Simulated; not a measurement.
# States layer by layer in three layers of 1T-ZrS₂

The density of states of three layers of 1T-ZrS₂, projected onto the atoms of each layer (PBE-D3(BJ), 48 × 48 k-points in the plane). Symbols along the top name the layers, the dashed line is the valence edge. The brightest or darkest 1 % of values share one colour.

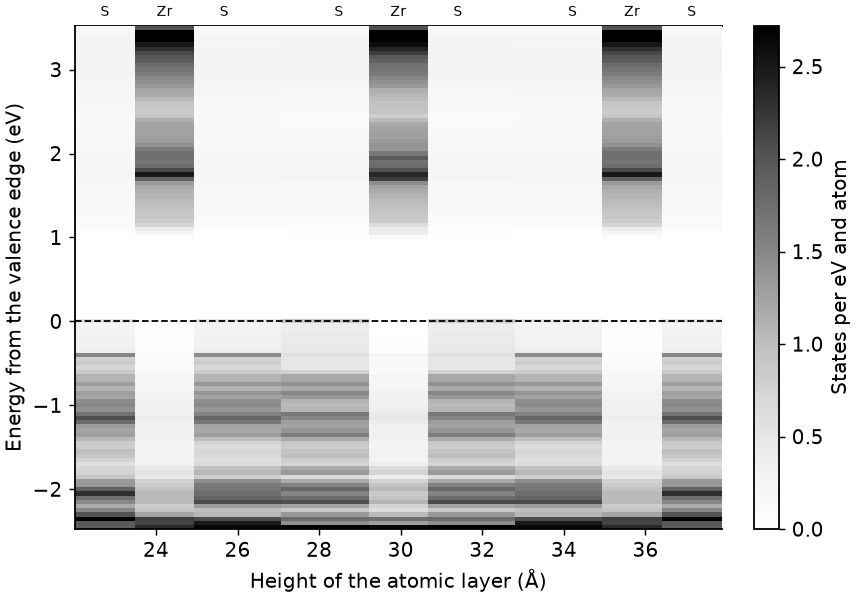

On this mesh of k-points the gap is 0.97 eV, and no layer has states in it. In the top 1 eV of the valence band six of the S layers have the most states per atom (0.80 per eV), in the lowest 1 eV of the conduction band the Zr layers at 24.2, 29.9 and 35.7 Å (1.16).

Unless a measurement is named, the values are calculated.

Measured cost: 10 min on 4 threads of Arm Neoverse N1, shared host (SCF, bands and DOS, PBE-D3(BJ), ZrS2, 9 atoms, k-mesh 48×48×1, cutoff 420 eV).
